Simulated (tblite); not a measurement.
```xyz
11
charge 0, multiplicity 1
F    -2.6405    0.3796   -0.6419
C    -1.5616   -0.3223   -0.2395
F    -1.4558   -1.3578   -1.0862
F    -1.8758   -0.8334    0.9607
Si    0.0094    0.8388   -0.2120
C     1.5217   -0.2173    0.3626
Cl    1.2519   -0.8609    1.9963
Cl    1.8155   -1.5587   -0.7643
Cl    2.9542    0.8314    0.3894
H     0.2372    1.2491   -1.5915
H    -0.2507    1.8541    0.8005
```

Describe the molecule in this file.

Formula C2H2Cl3F3Si. SMILES: `FC(F)(F)[SiH2]C(Cl)(Cl)Cl`. It has no ring. Among its groups: C–F bond, C–Cl bond, Si–H bond. The point group is Cs. Coordination: 2 C tetrahedral; 1 Si tetrahedral.

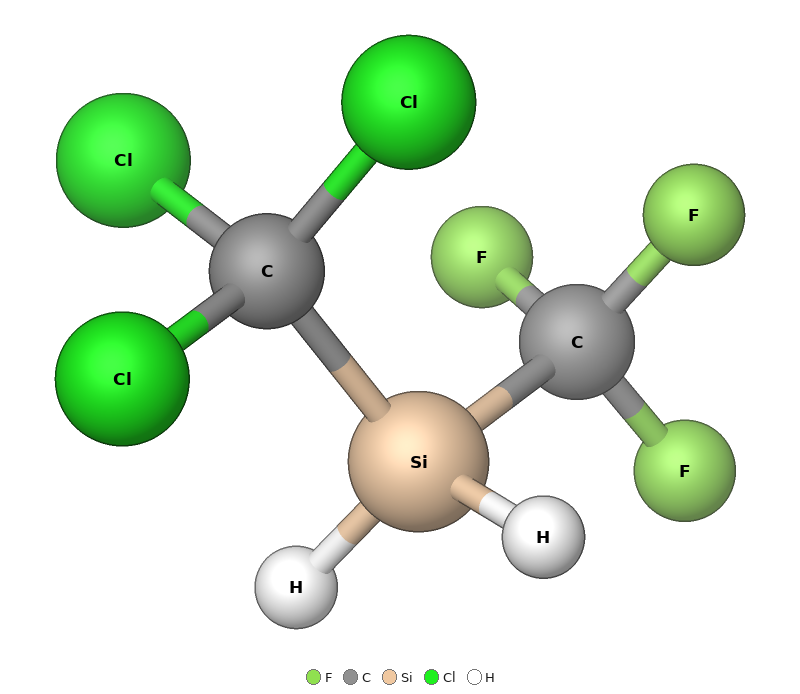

Source: calculation with tblite.

Timing: the GFN2-xTB harmonic vibrations run behind this (11 atoms in its input) needed 0.93 s (wall time) on one thread of Arm Neoverse N1, with a peak memory of 0.18 GiB. The host was shared, so the time is rough.
